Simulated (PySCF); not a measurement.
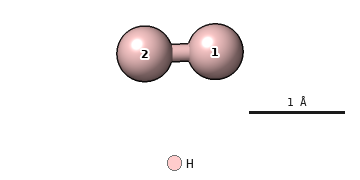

The input geometry (ball-and-stick view, seen at a tilt; atoms are numbered from 1 in the order of the input).

# H2: geometry relaxation

H2, computed with RKS PBE0-D4/def2-TZVP, density fitting (PySCF 2.14.0).

## Input file
```python
import json, numpy as np
from pyscf import gto, scf, dft, mp, cc
EV, BOHR = 27.211386245988, 0.529177210903
mol = gto.M(atom="""
H 1.130025 0.671741 2.031876
H 1.323323 1.020550 1.399327
""", basis="def2-tzvp", charge=0, spin=0, max_memory=8670, verbose=0)
def mean_field(mol, dm=None):
    mf = dft.RKS(mol, xc="pbe0").density_fit()
    mf.conv_tol = 1e-9; mf.grids.level = 4
    mf.kernel(dm0=dm)
    if not mf.converged: mf = mf.newton().run(mf.mo_coeff, mf.mo_occ)
    assert mf.converged
    return mf
def d4(mol):
    from pyscf.dispersion.dftd4 import DFTD4Dispersion
    real = gto.M(atom=[(mol.atom_pure_symbol(i), mol.atom_coord(i)) for i in range(2)], unit='B', charge=mol.charge, spin=None, basis='def2-svp', verbose=0)
    r = DFTD4Dispersion(real, xc="pbe0", atm=True).get_dispersion(grad=True); return r["energy"], r["gradient"]
def energy_and_gradient(mol, dm=None):
    mf = mean_field(mol, dm); e, g = d4(mol)
    return mf, (mf.e_tot + e) * EV, (mf.nuc_grad_method().kernel()[:2] + g) * EV / BOHR
out = {}
# rational-function steps on a BFGS-updated Hessian; the first Hessian (eV/A^2) comes from GFN2-xTB
H = np.load("h0.npy"); x = mol.atom_coords(unit="A").ravel(); dm = old = None; trust = 0.2; steps = []
for it in range(90):
    mol.set_geom_(x.reshape(-1, 3), unit="A"); mf, e, g = energy_and_gradient(mol, dm); g = g.ravel(); dm = mf.make_rdm1()
    print(f"relax step {it + 1}: E = {e:.6f} eV, largest force component {abs(g).max():.4f} eV/A", flush=True); steps.append([e, x.reshape(-1, 3).tolist(), (-g).reshape(-1, 3).tolist()])
    if abs(g).max() < 0.008: out['converged'] = True; break
    if old is not None:
        s, z = x - old[0], g - old[1]
        if s @ z > 1e-8: H = H + np.outer(z, z) / (s @ z) - np.outer(H @ s, H @ s) / (s @ H @ s)
        trust = max(0.03, trust / 2) if e > old[2] + 1e-4 else min(0.35, trust * 1.3)
    w, V = np.linalg.eigh(H); w = np.maximum(abs(w), 0.08); f = V.T @ g; M = np.diag(np.append(w, 0.0)); M[-1, :-1] = M[:-1, -1] = f
    dx = V @ (-f / (w - np.linalg.eigvalsh(M)[0])); big = np.linalg.norm(dx.reshape(-1, 3), axis=1).max(); dx *= min(1, trust / big)
    old = (x, g, e); x = x + dx
out.update(energy=e, forces=steps[-1][2], positions=steps[-1][1], steps=steps)
out['s2'] = mf.spin_square()[0]; out['nelec'] = mol.nelec
print(f"Total energy {out['energy']:.6f} eV, <S^2> {out['s2']:.4f}")
json.dump(out, open("out.json", "w"), default=float)
```

Run on 4 threads of Arm Neoverse V2, 23 GiB of memory available, shared host.

Run as:
```bash
OMP_NUM_THREADS=4 python run.py
```

## Output
```
relax step 1: E = -31.790746 eV, largest force component 0.0525 eV/A
relax step 2: E = -31.790799 eV, largest force component 0.0068 eV/A
Total energy -31.790799 eV, <S^2> 0.0000
```

## Trajectory as extended XYZ (Å, eV, eV/Å), 2 frames, from step=1 to step=2
```
2
Properties=species:S:1:pos:R:3:forces:R:3 step=1 energy=-31.79075
H     1.1300    0.6717    2.0319    0.0160   0.0289  -0.0525
H     1.3233    1.0206    1.3993   -0.0160  -0.0289   0.0525
2
Properties=species:S:1:pos:R:3:forces:R:3 step=2 energy=-31.79080
H     1.1303    0.6722    2.0311   -0.0021  -0.0038   0.0068
H     1.3231    1.0201    1.4002    0.0021   0.0038  -0.0068
```

## Results in brief

| quantity | value |
| --- | --- |
| outcome | converged |
| total energy | −31.7908 eV |
| largest force (length of the vector) at the end | 0.008 eV/Å |
| wall time | 0.9 s (CPU time 1.1 s) |
| peak memory | 0.17 GiB |
